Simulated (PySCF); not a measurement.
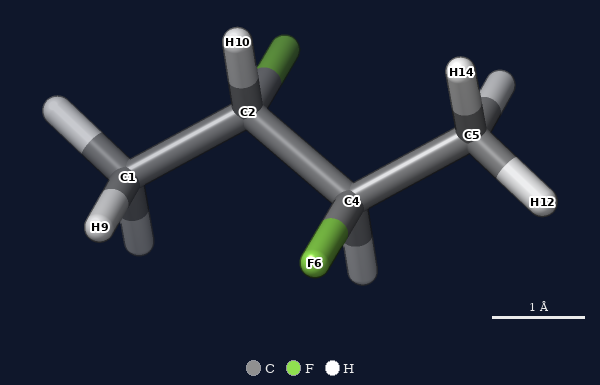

Fig. 1: The structure as given in the input (stick view, seen at a tilt; atoms are numbered from 1 in the order of the input).

**Run report: C₄H₈F₂, excited-state calculation**

The run: excited-state calculation of C₄H₈F₂. Method and program: TDA PBE/IGLO-II, vertical, gas phase, core orbitals frozen in the response (PySCF 2.14.0).

The geometry comes from this level: GFN2-xTB. It belongs to a series of runs on one base structure; here: PBE/IGLO-II; 6 states, TDA; aux def2-qzvpp-jkfit.

## The input
```
{"job": {"kind": "uv", "xc": "PBE", "basis": "IGLO-II", "nstates": 6, "ntriplets": 0, "tda": true, "scf": {"aux": "def2-qzvpp-jkfit"}}, "charge": 0, "multiplicity": 1}
C     -1.933373     0.240040     0.258011
C     -0.468749     0.586673     0.464612
F     -0.126500     1.634586    -0.369664
C      0.469032    -0.586739     0.142936
C      1.933375    -0.240858     0.351596
F      0.124030    -1.635041     0.975464
H     -2.105357    -0.035181    -0.780036
H     -2.554986     1.097892     0.500250
H     -2.202858    -0.593200     0.900225
H     -0.284319     0.937748     1.488259
H      0.286094    -0.936673    -0.881274
H      2.556391    -1.096573     0.105402
H      2.201747     0.594355    -0.288181
H      2.104795     0.032500     1.390258
```

The first line tells a small driver script what to run in PySCF; the rest is the geometry in Å.

Hardware: 1 CPU thread, shared host.

Launched with:
```bash
OMP_NUM_THREADS=1 python <driver script> task.json out
```

## Log
```
final grid: 111016 points
cycle   1  E = -356.5189557554  dE =  3.892e-01  |g| = 7.603e-01  |ddm| = 2.630e+00
cycle   2  E = -356.3420216942  dE =  1.769e-01  |g| = 1.305e+00  |ddm| = 1.551e+00
cycle   3  E = -356.6195957536  dE = -2.776e-01  |g| = 1.609e-01  |ddm| = 1.055e+00
cycle   4  E = -356.6241357998  dE = -4.540e-03  |g| = 5.938e-02  |ddm| = 1.270e-01
cycle   5  E = -356.6248594151  dE = -7.236e-04  |g| = 5.965e-03  |ddm| = 3.632e-02
cycle   6  E = -356.6248653359  dE = -5.921e-06  |g| = 2.286e-03  |ddm| = 5.170e-03
cycle   7  E = -356.6248664361  dE = -1.100e-06  |g| = 3.654e-04  |ddm| = 2.035e-03
cycle   8  E = -356.6248664654  dE = -2.931e-08  |g| = 8.333e-05  |ddm| = 3.905e-04
cycle   9  E = -356.6248664672  dE = -1.764e-09  |g| = 1.214e-05  |ddm| = 1.019e-04
cycle  10  E = -356.6248664672  dE = -2.103e-11  |g| = 8.389e-06  |ddm| = 1.533e-05
converged SCF energy = -356.6248664672

Static polarisability (au): isotropic 49.901, principal 46.091 46.865 56.746

Singlet excitations
state   eV       nm        f      main configurations
  1   8.3319    148.8   0.01937   H->L 0.94
  2   8.3621    148.3   0.00000   H->L+1 0.99
  3   8.6471    143.4   0.03381   H-1->L 0.52, H->L+2 0.41
  4   8.7160    142.2   0.04150   H-1->L 0.43, H->L+2 0.37, H->L+3 0.18
  5   8.7490    141.7   0.00000   H-1->L+1 0.97
  6   8.8521    140.1   0.03838   H->L+3 0.73, H->L+2 0.19
```

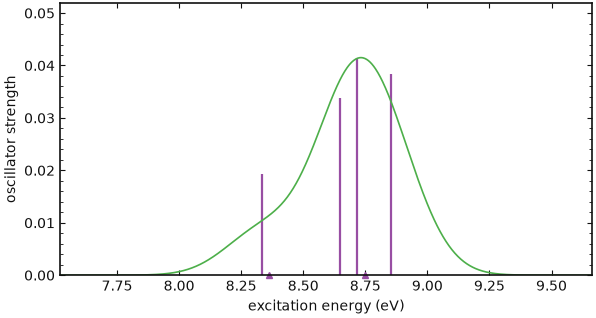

Fig. 2: Computed excitations as sticks (degenerate states added up, dark ones marked on the axis), with a Gaussian envelope of 0.35 eV full width at half maximum, scaled to the tallest. Of the 6 states the lowest lies at 8.33 eV (f = 0.019); the strongest line is at 8.72 eV, or 142 nm (f = 0.042).

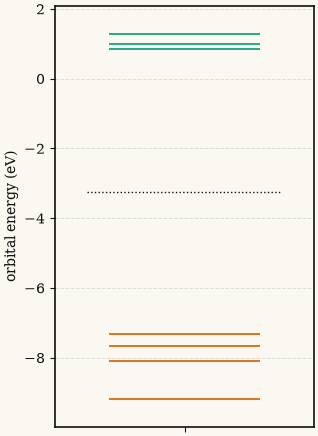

Fig. 3: Orbital energies near the frontier; the dotted line parts filled from empty levels, and levels within 0.02 eV of each other stand side by side. Highest filled −7.32 eV, lowest empty 0.84 eV, 8.16 eV apart.

## Key numbers

| quantity | value |
| --- | --- |
| outcome | converged |
| total energy | −356.624866 hartree |
| HOMO | −7.32 eV |
| LUMO | 0.84 eV |
| dipole moment | 0.00 D |
| mean polarisability | 49.90 a.u. |
| lowest excitation | 8.33 eV |
| wall time | 18 s |
| peak memory | 0.54 GiB |

## Remarks

Settings noted for this run: PBE/IGLO-II; 6 states, TDA; aux def2-qzvpp-jkfit.

Hardware: one thread of Intel Xeon Platinum 8488C. The machine was shared with other jobs.
